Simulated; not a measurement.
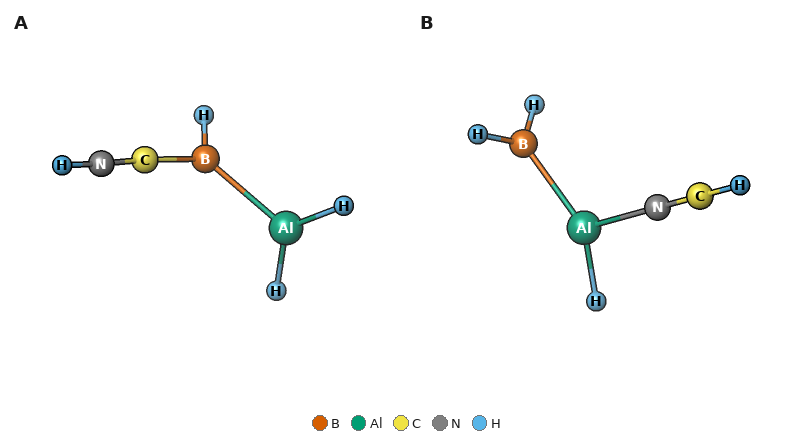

2 stationary structures of one formula. Charge +1, singlet. Geometries: PBE0-D4/def2-TZVP. Electronic energies: PBE0-D4/def2-TZVPP, without zero-point energy. No frequency run is at hand to confirm each as a minimum. Each is one conformer, not always the lowest.

**Which is lowest in energy, and by how much?**

B is lowest (Cs); A lies 0.903 eV above it (Cs).

Give E(B) − E(A) in eV at these levels too: PBE0-D4/def2-TZVP; r2SCAN-D4/def2-TZVPP; PBE0-D4/def2-TZVPP; B3LYP-D4/def2-TZVPP; RHF-CCSD(T) (frozen core)/def2-TZVPP; ωB97M-V/def2-TZVPP; PBE-D4/def2-TZVPP.

| level | E(B) − E(A) (eV) |
| --- | --- |
| PBE0-D4/def2-TZVP | −0.911 |
| r2SCAN-D4/def2-TZVPP | −0.866 |
| PBE0-D4/def2-TZVPP | −0.903 |
| B3LYP-D4/def2-TZVPP | −0.975 |
| RHF-CCSD(T) (frozen core)/def2-TZVPP | −1.133 |
| ωB97M-V/def2-TZVPP | −1.044 |
| PBE-D4/def2-TZVPP | −0.787 |

Run times: 14 timed runs behind this (inputs of 8 atoms) took 1.4 to 30 s of wall time each (median 3 s), on 2 threads of Arm Neoverse V2. The hosts were shared, and the program was a development build.
